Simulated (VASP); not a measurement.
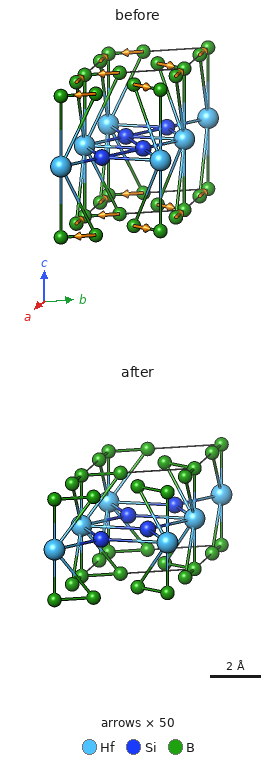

The structure of solid HfSi2B4 (a generated structure, set up in P-62m) before (top) and after (bottom) a relaxation, at one scale. The orange arrows give the displacements (the part carried along by the change of the cell is left out), magnified 50 times.

The picture is a ball-and-stick view of the cell of the calculation, repeated 2 × 1 × 1 with one cell outlined, seen slightly off an axis.

The run lets cell and atoms move.

Computed with Kohn-Sham DFT of a periodic cell, PBE, VASP PAW PBE potentials, recommended in VASP 6.6.1.

Input
```
PREC     = Normal         # precision mode
ENCUT    = 520            # plane-wave cutoff, eV
EDIFF    = 1E-4           # SCF threshold, eV
ISMEAR   = 0              # smearing method
SIGMA    = 0.15           # smearing width, eV
LREAL    = F              # projectors in reciprocal space
LASPH    = T              # aspherical terms in the spheres
NELM     = 60             # most SCF steps
ALGO     = Fast           # electronic algorithm
ISIF     = 3              # what is computed and relaxed
LWAVE    = F              # write WAVECAR
LCHARG   = F              # write CHGCAR
GGA      = PE             # functional
IBRION   = 2              # ionic algorithm
NSW      = 24             # ionic steps
EDIFFG   = -0.08          # ionic threshold
KPAR     = 4
```

Launched with:
```bash
cat potpaw_PBE.64/Hf_pv/POTCAR potpaw_PBE.64/Si/POTCAR potpaw_PBE.64/B/POTCAR > POTCAR
mpirun -np 4 vasp_std > vasp.out
```

Question: What changed between the two?

Answer: Over 17 geometry steps the energy falls by 760 meV per atom. Largest force component: 5.1 eV/Å at the start, 0.006 eV/Å at the end. The pressure goes from 20.71 to 0.04 GPa. The largest moves relative to the cell, 0.020 Å, are those of B atoms. Si and Hf stay in place. Cell: a = b 4.213 → 4.783 Å (+13.5 %), c 5.858 → 4.173 Å (−28.8 %). Volume −8.2 %. Among the contacts that change: B–Hf 2.929 → 2.086 Å, B–Si 3.234 → 2.608 Å, B–Hf 3.279 → 2.663 Å, Hf–Si 2.433 → 2.762 Å. The space group stays P-62m (No. 189). It ran on 4 threads of Intel(R) Xeon(R) Platinum 8488C (Sapphire Rapids), on a shared host.

Run time: the PBE cell relaxation behind this (7 atoms in its input) took 43 s on 4 MPI ranks of Intel Xeon Platinum 8488C (Sapphire Rapids). The machine was shared with other jobs.
